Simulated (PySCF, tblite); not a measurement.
# C6H5FO: changes of charge

Wanted: changes of charge for C6H5FO (`Oc1ccccc1F`).

Programs: tblite 0.8.0 and PySCF 2.14.0, with routines of our own; each step states its level. All values are computed. Atoms count from 0.

### 1 The starting structure

13 atoms, charge 0, multiplicity 1; geometry from: start built from the parent or by distance geometry.

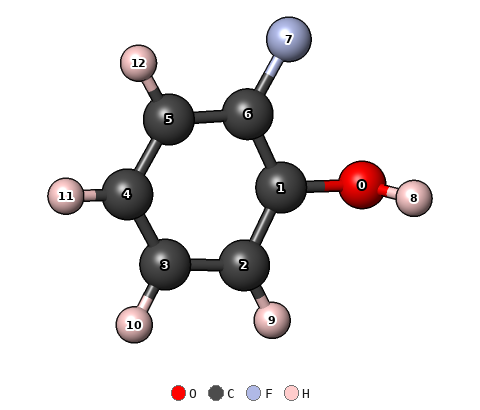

The starting geometry (oxygen red, carbon dark grey, fluorine light blue, hydrogen pink).

### 2 Optimising the geometry with GFN2-xTB

Job settings and geometry (Å):

```
{"job": {"kind": "relax", "xc": "GFN2-xTB", "basis": "xTB"}, "charge": 0, "multiplicity": 1}
O      2.427200     0.505400    -0.275800
C      1.030100     0.217600    -0.179800
C      0.659700    -1.119000    -0.200300
C     -0.712000    -1.347000    -0.108700
C     -1.652200    -0.359100     0.079700
C     -1.197800     0.945200     0.098800
C      0.161900     1.268100    -0.014200
F      0.596600     2.570700     0.044700
H      3.018600     0.444000     0.564200
H      1.357000    -1.898600    -0.319300
H     -1.034500    -2.388800    -0.130200
H     -2.713900    -0.574700     0.157200
H     -1.949400     1.737300     0.248300
```

Started as:

```bash
OMP_NUM_THREADS=1 python redox_run.py task.json out
```

The driver reads the jobs from task.json and runs them one after another.

Standard output:

```text
step      E/eV     max force
  0    -657.30831    3.601
  1    -657.58218    1.087
  2    -657.64272    0.800
  3    -657.67954    0.510
  4    -657.69374    0.253
  5    -657.69807    0.233
  6    -657.70395    0.182
  7    -657.70720    0.153
  8    -657.70894    0.083
  9    -657.70966    0.059
 10    -657.71016    0.050
 11    -657.71048    0.051
 12    -657.71072    0.054
 13    -657.71097    0.059
 14    -657.71137    0.066
 15    -657.71209    0.090
 16    -657.71357    0.144
 17    -657.71586    0.453
 18    -657.72081    0.342
 19    -657.71328    1.696
 20    -657.75415    0.546
 21    -657.78006    0.373
 22    -657.71483    2.670
 23    -657.79635    0.371
 24    -657.80529    0.451
 25    -657.80927    1.930
 26    -657.83657    0.521
 27    -657.84671    0.517
 28    -657.86641    1.259
 29    -657.88281    0.269
 30    -657.89034    0.232
 31    -657.90136    0.461
 32    -657.90636    0.178
 33    -657.91114    0.150
 34    -657.91422    0.148
 35    -657.91621    0.118
 36    -657.91782    0.098
 37    -657.91924    0.101
 38    -657.92043    0.084
 39    -657.92145    0.089
 40    -657.92226    0.099
 41    -657.92276    0.066
 42    -657.92307    0.040
 43    -657.92329    0.038
 44    -657.92350    0.035
 45    -657.92373    0.041
 46    -657.92395    0.040
 47    -657.92413    0.029
 48    -657.92426    0.025
 49    -657.92437    0.021
 50    -657.92446    0.030
 51    -657.92456    0.029
 52    -657.92467    0.036
 53    -657.92479    0.038
 54    -657.92488    0.023
 55    -657.92492    0.016
 56    -657.92493    0.014
 57    -657.92495    0.013
 58    -657.92497    0.015
 59    -657.92498    0.010
 60    -657.92499    0.005
```

The steps of the relaxation: (not every step is listed)

```csv
step,energy from step 0 (eV),largest force (eV/Å)
0,0.0000,3.6011
1,-0.2739,1.0873
2,-0.3344,0.7996
3,-0.3712,0.5097
4,-0.3854,0.2527
5,-0.3898,0.2326
6,-0.3956,0.1816
7,-0.3989,0.1526
8,-0.4006,0.0828
12,-0.4024,0.0540
16,-0.4053,0.1436
20,-0.4458,0.5464
24,-0.4970,0.4514
28,-0.5581,1.2589
32,-0.5980,0.1780
36,-0.6095,0.0978
40,-0.6140,0.0987
44,-0.6152,0.0350
48,-0.6159,0.0255
52,-0.6164,0.0363
55,-0.6166,0.0160
56,-0.6166,0.0140
57,-0.6166,0.0133
58,-0.6167,0.0153
59,-0.6167,0.0104
60,-0.6167,0.0046
```

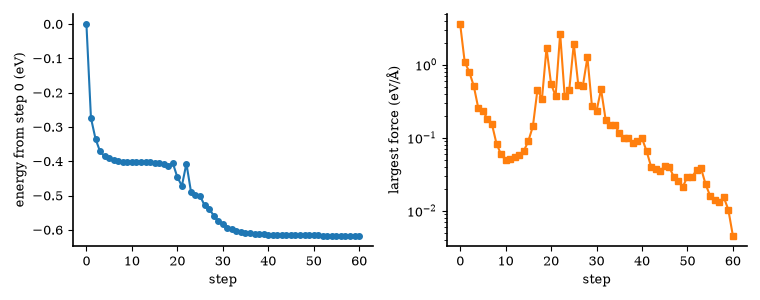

Energy and largest force along the relaxation.

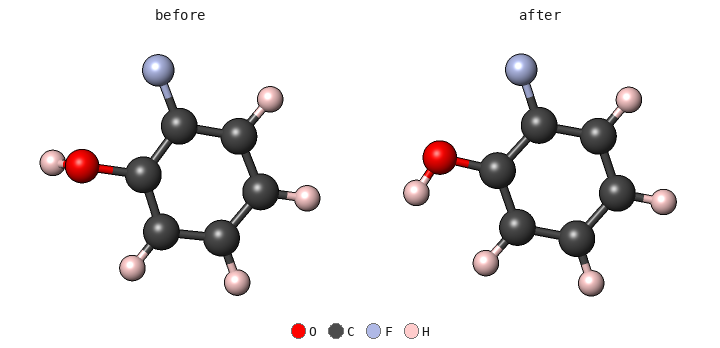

Before and after, at one scale.

Close pairs (by a distance rule), those that changed most:

| bond | before (Å) | after (Å) | change (Å) |
| --- | --- | --- | --- |
| O0–C1 | 1.430 | 1.355 | -0.074 |
| O0–H8 | 1.029 | 0.965 | -0.065 |
| C2–H9 | 1.053 | 1.082 | +0.029 |
| C6–F7 | 1.374 | 1.348 | -0.026 |
| C1–C6 | 1.373 | 1.397 | +0.024 |
| C5–H12 | 1.102 | 1.078 | -0.024 |
| C5–C6 | 1.402 | 1.380 | -0.022 |
| C3–H10 | 1.091 | 1.079 | -0.012 |

The final coordinates are the input of the step that follows.

### 3 Vibrational analysis with GFN2-xTB

Job settings and geometry (Å):

```
{"job": {"kind": "ir", "xc": "GFN2-xTB", "basis": "xTB"}, "charge": 0, "multiplicity": 1}
O      2.394075     0.676348    -0.024598
C      1.089604     0.308483    -0.012950
C      0.679266    -1.018159    -0.063812
C     -0.665322    -1.346211    -0.049538
C     -1.626440    -0.354306     0.016987
C     -1.239402     0.974549     0.069169
C      0.102592     1.294404     0.053356
F      0.468245     2.591091     0.103859
H      2.957024    -0.105382    -0.072818
H      1.428180    -1.797185    -0.114737
H     -0.957932    -2.384013    -0.090735
H     -2.674102    -0.609570     0.028378
H     -1.964566     1.770923     0.121982
```

Standard output:

```text
mode    cm-1     km/mol
  1     168.6      0.04
  2     266.1      1.67
  3     274.5      0.49
  4     398.9    104.24
  5     418.1      6.83
  6     449.1     69.14
  7     514.6     14.45
  8     523.6      1.45
  9     554.4      2.07
 10     661.8      0.41
 11     781.7     27.57
 12     784.1     50.18
 13     826.9     19.52
 14     866.0      0.00
 15     904.1      2.48
 16     919.6      0.03
 17    1084.4      1.96
 18    1092.7     93.36
 19    1153.9     98.28
 20    1178.7      3.36
 21    1197.2     67.75
 22    1255.8      0.85
 23    1298.0    202.74
 24    1341.1     50.32
 25    1444.7     24.64
 26    1498.6    173.83
 27    1589.4      7.05
 28    1602.9     36.40
 29    3065.2     27.31
 30    3095.1     13.30
 31    3105.1     28.49
 32    3115.2     15.49
 33    3519.5     25.85
ZPE 244.933  H(298)-E 264.549  G(298)-E 164.969 kJ/mol  S 333.99 J/(mol K)
```

The strongest bands and the atoms that carry them (share of the mass-weighted mode):

| cm⁻¹ | km/mol | atoms |
| --- | --- | --- |
| 399 | 104.2 | H8 63 % |
| 449 | 69.1 | H8 28 %, C6 20 %, C1 13 % |
| 1093 | 93.4 | C2 20 %, H8 17 %, C1 11 %, H11 11 % |
| 1154 | 98.3 | H8 40 %, H11 17 %, H9 15 %, H12 12 % |
| 1197 | 67.8 | C6 29 %, H11 16 %, C1 11 % |
| 1298 | 202.7 | C1 21 %, H9 16 %, C2 15 % |
| 1341 | 50.3 | C1 21 %, C3 18 %, C6 15 %, C4 13 % |
| 1499 | 173.8 | C1 24 %, C6 17 %, C5 15 %, C2 12 % |

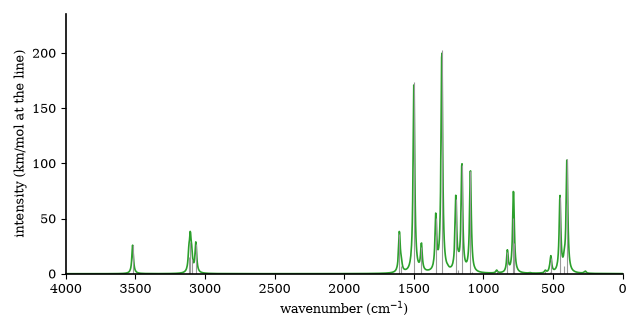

The infrared spectrum from these modes, unscaled. Lines are broadened to a width of 14 cm⁻¹ (Lorentzian).

### 4 Optimising the geometry at PBE0-D3(BJ)/def2-SVP

The job, as its differences from that of step 3:

```diff
@@ -1,2 +1,2 @@
-{"job": {"kind": "ir", "xc": "GFN2-xTB", "basis": "xTB"}, "charge": 0, "multiplicity": 1}
+{"job": {"xc": "PBE0", "basis": "def2-SVP", "d3": "d3bj", "grid": 1, "kind": "geom"}, "charge": 0, "multiplicity": 1}
 O      2.394075     0.676348    -0.024598
```

Standard output:

```text
step   0  E = -405.96889614  max force = 0.020188
step   1  E = -405.97028291  max force = 0.004423
step   2  E = -405.97033249  max force = 0.000564
step   3  E = -405.97033598  max force = 0.000712
step   4  E = -405.97031948  max force = 0.000700
step   5  E = -405.97032448  max force = 0.000276
step   6  E = -405.97032495  max force = 0.000098
optimisation converged
```

Wall time 56 s (1 thread of Arm Neoverse V1, shared host); peak memory 0.54 GiB.

The steps of the relaxation:

| step | energy from step 0 (eV) | largest force component (eV/Å) |
| --- | --- | --- |
| 0 | 0.0000 | 1.0381 |
| 1 | -0.0377 | 0.2274 |
| 2 | -0.0391 | 0.0290 |
| 3 | -0.0392 | 0.0366 |
| 4 | -0.0387 | 0.0360 |
| 5 | -0.0389 | 0.0142 |
| 6 | -0.0389 | 0.0050 |

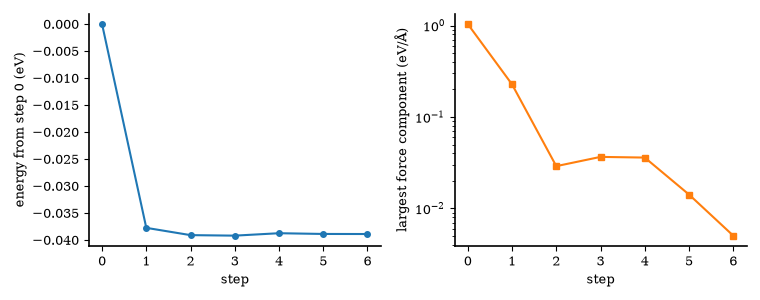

Energy and force, step by step.

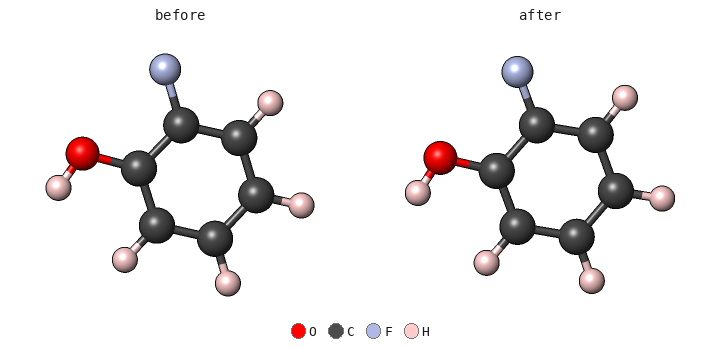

Before and after, at one scale.

Distances of close pairs at the start and the end, largest changes first:

```csv
bond,before (Å),after (Å),change (Å)
C6–F7,1.348,1.330,-0.018
C5–H12,1.078,1.092,+0.014
C4–H11,1.078,1.092,+0.013
C3–H10,1.079,1.092,+0.013
C2–H9,1.082,1.095,+0.013
C2–C3,1.384,1.395,+0.011
C4–C5,1.385,1.396,+0.011
O0–C1,1.355,1.346,-0.009
```

The next job starts from the end point, and lists it.

```csv
at the end point,value
point group (found at 0.08 Å tolerance),Cs
"rotational constants (GHz, main isotopes)","3.310, 2.250, 1.339"
dipole moment (D),2.49
```

### 5 Harmonic vibrations (C6H5FO): PBE0-D3(BJ)/def2-SVP

Job settings and geometry (Å):

```
{"job": {"xc": "PBE0", "basis": "def2-SVP", "d3": "d3bj", "grid": 2, "kind": "hessian"}, "charge": 0, "multiplicity": 1}
O      2.416376     0.572431    -0.065647
C      1.110619     0.246340    -0.031582
C      0.630130    -1.063846    -0.013326
C     -0.740745    -1.322387     0.022004
C     -1.652060    -0.271098     0.039442
C     -1.184770     1.044514     0.021382
C      0.176747     1.293288    -0.013832
F      0.627268     2.544261    -0.031641
H      2.941499    -0.234535    -0.074044
H      1.347112    -1.890746    -0.027775
H     -1.091142    -2.356583     0.035051
H     -2.725591    -0.466671     0.066826
H     -1.865680     1.897987     0.034273
```

Standard output:

```text
coarse grid: 11792 points
cycle   1  E = -405.8151954968  dE =  1.428e+00  |g| = 6.952e-01  |ddm| = 4.471e+00
cycle   2  E = -405.7379040610  dE =  7.729e-02  |g| = 9.533e-01  |ddm| = 1.702e+00
cycle   3  E = -405.9062776335  dE = -1.684e-01  |g| = 1.068e-01  |ddm| = 9.928e-01
cycle   4  E = -405.9088847598  dE = -2.607e-03  |g| = 3.311e-02  |ddm| = 1.490e-01
cycle   5  E = -405.9091345635  dE = -2.498e-04  |g| = 1.272e-02  |ddm| = 5.122e-02
cycle   6  E = -405.9091739876  dE = -3.942e-05  |g| = 4.259e-03  |ddm| = 1.843e-02
cycle   7  E = -405.9091786413  dE = -4.654e-06  |g| = 8.872e-04  |ddm| = 5.087e-03
final grid: 116920 points
cycle   8  E = -405.9702487747  dE = -2.125e-05  |g| = 8.602e-03  |ddm| = 4.223e-02
cycle   9  E = -405.9702294327  dE =  1.934e-05  |g| = 1.305e-02  |ddm| = 2.121e-02
cycle  10  E = -405.9702654300  dE = -3.600e-05  |g| = 1.121e-03  |ddm| = 1.335e-02
cycle  11  E = -405.9702657281  dE = -2.981e-07  |g| = 2.616e-04  |ddm| = 1.589e-03
cycle  12  E = -405.9702657423  dE = -1.422e-08  |g| = 1.256e-04  |ddm| = 4.246e-04
cycle  13  E = -405.9702657465  dE = -4.204e-09  |g| = 1.596e-05  |ddm| = 1.423e-04
cycle  14  E = -405.9702657465  dE = -5.662e-11  |g| = 4.875e-06  |ddm| = 2.210e-05
converged SCF energy = -405.9702657465

mode    cm-1
  1     187.0
  2     297.2
  3     297.7
  4     363.3
  5     453.1
  6     470.2
  7     555.7
  8     578.6
  9     589.9
 10     714.2
 11     762.5
 12     797.1
 13     852.4
 14     866.5
 15     946.5
 16     991.1
 17    1063.3
 18    1118.1
 19    1162.8
 20    1180.2
 21    1304.5
 22    1307.8
 23    1350.2
 24    1419.0
 25    1509.8
 26    1589.2
 27    1695.2
 28    1707.1
 29    3189.9
 30    3218.2
 31    3229.1
 32    3239.4
 33    3890.7
ZPE 256.586  H(298)-E 275.513  G(298)-E 177.176 kJ/mol  S 329.82 J/(mol K)
```

Run time: 7.1 min. Hardware: 1 thread of Arm Neoverse V1, shared host; peak memory 1.9 GiB.

Zero-point energy 256.59 kJ/mol (xTB gave 244.93).

### 6 Single point (C6H5FO): wB97X-D3(BJ)/ma-def2-TZVP

Geometry: PBE0-D3(BJ)/def2-SVP.

The job, as its differences from that of step 5:

```diff
@@ -1,2 +1,2 @@
-{"job": {"xc": "PBE0", "basis": "def2-SVP", "d3": "d3bj", "grid": 2, "kind": "hessian"}, "charge": 0, "multiplicity": 1}
+{"job": {"kind": "sp", "xc": "wB97X", "basis": "ma-def2-TZVP", "d3": "d3bj", "grid": 2}, "charge": 0, "multiplicity": 1}
 O      2.416376     0.572431    -0.065647
```

Standard output:

```text
coarse grid: 11792 points
cycle   1  E = -406.9019599236  dE =  1.875e+00  |g| = 7.248e-01  |ddm| = 4.678e+00
cycle   2  E = -406.9132650821  dE = -1.131e-02  |g| = 7.624e-01  |ddm| = 2.128e+00
cycle   3  E = -407.0029754906  dE = -8.971e-02  |g| = 6.725e-02  |ddm| = 9.605e-01
cycle   4  E = -407.0038653757  dE = -8.899e-04  |g| = 2.407e-02  |ddm| = 1.340e-01
cycle   5  E = -407.0039924546  dE = -1.271e-04  |g| = 9.726e-03  |ddm| = 4.367e-02
cycle   6  E = -407.0040122067  dE = -1.975e-05  |g| = 1.724e-03  |ddm| = 1.294e-02
cycle   7  E = -407.0040133185  dE = -1.112e-06  |g| = 8.348e-04  |ddm| = 5.482e-03
final grid: 116920 points
cycle   8  E = -406.9892502108  dE = -6.346e-05  |g| = 6.007e-03  |ddm| = 1.259e-01
cycle   9  E = -406.9892507216  dE = -5.108e-07  |g| = 5.827e-03  |ddm| = 1.042e-02
cycle  10  E = -406.9892553201  dE = -4.599e-06  |g| = 4.632e-04  |ddm| = 4.477e-03
cycle  11  E = -406.9892553593  dE = -3.920e-08  |g| = 1.953e-04  |ddm| = 8.323e-04
cycle  12  E = -406.9892553695  dE = -1.016e-08  |g| = 4.034e-05  |ddm| = 3.944e-04
cycle  13  E = -406.9892553703  dE = -8.266e-10  |g| = 2.164e-05  |ddm| = 1.184e-04
converged SCF energy = -406.9892553703
```

Run time: 34 s. Hardware: 1 thread of Arm Neoverse V1, shared host; peak memory 1.2 GiB.

### 7 Single point (C₆H₅FO+ (doublet)): wB97X-D3(BJ)/ma-def2-TZVP

Geometry: PBE0-D3(BJ)/def2-SVP, that of another charge or spin state.

The job, as its differences from that of step 6:

```diff
@@ -1,2 +1,2 @@
-{"job": {"kind": "sp", "xc": "wB97X", "basis": "ma-def2-TZVP", "d3": "d3bj", "grid": 2}, "charge": 0, "multiplicity": 1}
+{"job": {"kind": "sp", "xc": "wB97X", "basis": "ma-def2-TZVP", "d3": "d3bj", "grid": 2}, "charge": 1, "multiplicity": 2}
 O      2.416376     0.572431    -0.065647
```

Standard output:

```text
final grid: 116920 points
cycle   1  E = -406.6573734459  dE = -2.157e-02  |g| = 1.686e-01  |ddm| = 4.865e-01
cycle   2  E = -406.6628432761  dE = -5.470e-03  |g| = 1.338e-01  |ddm| = 3.045e-01
cycle   3  E = -406.6700526291  dE = -7.209e-03  |g| = 2.306e-02  |ddm| = 1.320e-01
cycle   4  E = -406.6702887261  dE = -2.361e-04  |g| = 6.953e-03  |ddm| = 1.657e-02
cycle   5  E = -406.6704020799  dE = -1.134e-04  |g| = 3.547e-03  |ddm| = 1.671e-02
cycle   6  E = -406.6704297818  dE = -2.770e-05  |g| = 1.707e-03  |ddm| = 7.025e-03
cycle   7  E = -406.6704390433  dE = -9.261e-06  |g| = 9.594e-04  |ddm| = 4.442e-03
cycle   8  E = -406.6704421934  dE = -3.150e-06  |g| = 6.416e-04  |ddm| = 2.560e-03
cycle   9  E = -406.6704436165  dE = -1.423e-06  |g| = 3.641e-04  |ddm| = 1.723e-03
cycle  10  E = -406.6704441712  dE = -5.547e-07  |g| = 1.575e-04  |ddm| = 1.361e-03
cycle  11  E = -406.6704442714  dE = -1.003e-07  |g| = 8.176e-05  |ddm| = 6.684e-04
cycle  12  E = -406.6704442821  dE = -1.072e-08  |g| = 4.134e-05  |ddm| = 1.398e-04
cycle  13  E = -406.6704442870  dE = -4.896e-09  |g| = 2.950e-05  |ddm| = 8.913e-05
converged SCF energy = -406.6704442870
```

Wall time 67 s (1 thread of Arm Neoverse V1, shared host); peak memory 1.6 GiB.

### 8 Relaxing the molecule with GFN2-xTB

This step treats C6H5FO+ (doublet), labelled `O[C]1C=CC=CC1=[F+]` (the label fixes atoms and charge, not where charge and spin sit).

Job settings and geometry (Å):

```
{"job": {"kind": "relax", "xc": "GFN2-xTB", "basis": "xTB"}, "charge": 1, "multiplicity": 2}
O      2.432600     0.566300    -0.070900
C      1.099900     0.255000    -0.054600
C      0.647600    -1.071500    -0.010100
C     -0.743200    -1.307800     0.001400
C     -1.655300    -0.274900     0.050800
C     -1.195800     1.042800     0.012600
C      0.177200     1.299100    -0.024800
F      0.638700     2.553300    -0.026600
H      2.950500    -0.241400    -0.075300
H      1.337800    -1.893400    -0.022500
H     -1.098100    -2.360600     0.028200
H     -2.734000    -0.473400     0.066700
H     -1.876900     1.900300     0.050900
```

Standard output:

```text
step      E/eV     max force
  0    -643.96205    3.729
  1    -644.18474    1.656
  2    -644.22750    0.436
  3    -644.23854    0.313
  4    -644.24995    0.198
  5    -644.25176    0.095
  6    -644.25320    0.095
  7    -644.25431    0.090
  8    -644.25505    0.070
  9    -644.25553    0.056
 10    -644.25605    0.068
 11    -644.25666    0.072
 12    -644.25717    0.060
 13    -644.25744    0.033
 14    -644.25756    0.026
 15    -644.25764    0.027
 16    -644.25770    0.025
 17    -644.25774    0.018
 18    -644.25776    0.018
 19    -644.25778    0.012
 20    -644.25779    0.005
```

Relaxation path:

| step | energy from step 0 (eV) | largest force (eV/Å) |
| --- | --- | --- |
| 0 | 0.0000 | 3.7295 |
| 1 | -0.2227 | 1.6557 |
| 2 | -0.2654 | 0.4362 |
| 3 | -0.2765 | 0.3127 |
| 4 | -0.2879 | 0.1978 |
| 5 | -0.2897 | 0.0951 |
| 6 | -0.2912 | 0.0948 |
| 7 | -0.2923 | 0.0901 |
| 8 | -0.2930 | 0.0699 |
| 9 | -0.2935 | 0.0556 |
| 10 | -0.2940 | 0.0675 |
| 11 | -0.2946 | 0.0722 |
| 12 | -0.2951 | 0.0599 |
| 13 | -0.2954 | 0.0329 |
| 14 | -0.2955 | 0.0256 |
| 15 | -0.2956 | 0.0267 |
| 16 | -0.2957 | 0.0254 |
| 17 | -0.2957 | 0.0176 |
| 18 | -0.2957 | 0.0180 |
| 19 | -0.2957 | 0.0121 |
| 20 | -0.2957 | 0.0054 |

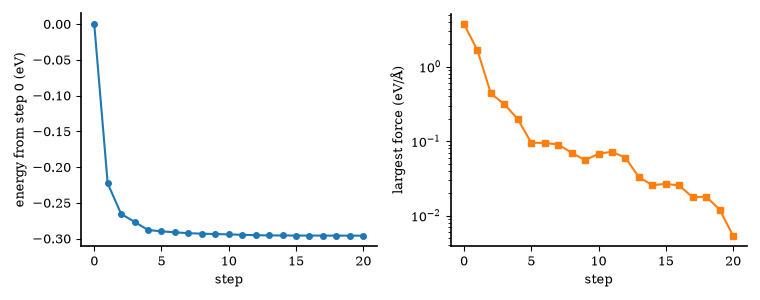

Energy and largest force along the relaxation.

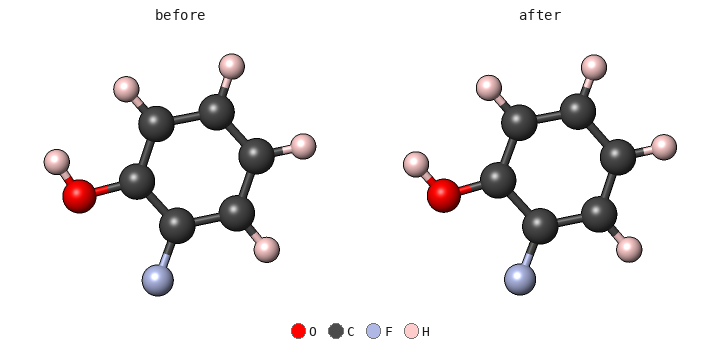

The geometry before (left) and after (right).

Distances of close pairs at the start and the end, largest changes first:

| bond | before (Å) | after (Å) | change (Å) |
| --- | --- | --- | --- |
| O0–C1 | 1.369 | 1.296 | -0.073 |
| C1–C6 | 1.394 | 1.454 | +0.061 |
| C2–C3 | 1.411 | 1.370 | -0.041 |
| C3–C4 | 1.379 | 1.417 | +0.038 |
| C3–H10 | 1.111 | 1.080 | -0.031 |
| C6–F7 | 1.336 | 1.309 | -0.027 |
| C5–C6 | 1.397 | 1.380 | -0.018 |
| C4–H11 | 1.097 | 1.081 | -0.016 |

The final coordinates are the input of the step that follows.

### 9 Infrared spectrum with GFN2-xTB

Job settings and geometry (Å):

```
{"job": {"kind": "ir", "xc": "GFN2-xTB", "basis": "xTB"}, "charge": 1, "multiplicity": 2}
O      2.376687     0.550570    -0.068988
C      1.122984     0.223976    -0.035341
C      0.625069    -1.099749    -0.017978
C     -0.725324    -1.327184     0.017199
C     -1.644578    -0.249000     0.038586
C     -1.200311     1.065271     0.023031
C      0.156717     1.310893    -0.014445
F      0.629352     2.531679    -0.033506
H      3.013568    -0.188194    -0.083002
H      1.323959    -1.924391    -0.033441
H     -1.102314    -2.339375     0.028419
H     -2.704651    -0.457047     0.066299
H     -1.890169     1.896478     0.038841
```

Standard output:

```text
mode    cm-1     km/mol
  1     130.2      1.36
  2     238.9      0.03
  3     273.9      2.30
  4     358.0      1.18
  5     397.3     17.09
  6     412.0      8.96
  7     509.2     21.56
  8     541.9      1.35
  9     598.5     90.61
 10     686.4     29.75
 11     760.8    149.91
 12     771.7      3.97
 13     823.8      2.11
 14     863.2      0.40
 15     910.4     13.82
 16     917.3      0.65
 17    1029.5     46.74
 18    1059.9    123.72
 19    1121.4     57.31
 20    1158.7      9.95
 21    1208.1     50.09
 22    1246.7     23.84
 23    1317.7     20.20
 24    1337.9      6.78
 25    1407.8    133.08
 26    1463.4     92.42
 27    1478.7    367.57
 28    1550.0     29.90
 29    3083.8      1.89
 30    3089.2      6.61
 31    3098.8     25.70
 32    3103.2     27.84
 33    3340.7    219.62
ZPE 240.984  H(298)-E 261.083  G(298)-E 158.669 kJ/mol  S 343.50 J/(mol K)
```

The strongest bands and the atoms that carry them (share of the mass-weighted mode):

```csv
cm⁻¹,km/mol,atoms
598,90.6,"H8 65 %, H9 10 %"
761,149.9,"H11 24 %, H10 21 %, C1 10 %, C4 10 %"
1060,123.7,"H8 48 %, C2 10 %, O0 10 %"
1121,57.3,"H11 40 %, H12 16 %, H9 13 %"
1408,133.1,"C5 24 %, C1 19 %, C6 14 %, C3 14 %"
1463,92.4,"C4 30 %, C1 25 %, C5 12 %"
1479,367.6,"C1 24 %, C6 22 %, C2 15 %, C5 12 %"
3341,219.6,H8 94 %
```

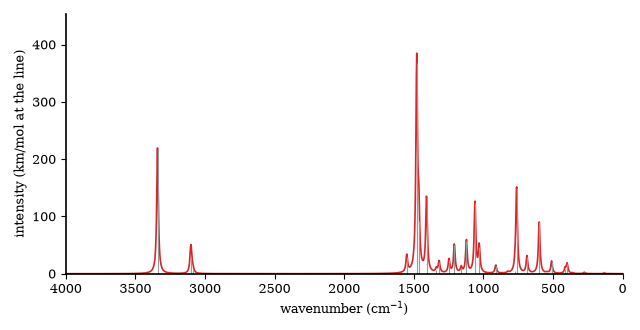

The infrared spectrum from these modes, unscaled. Lines are broadened to a width of 14 cm⁻¹ (Lorentzian).

[end of part 1 of 2]
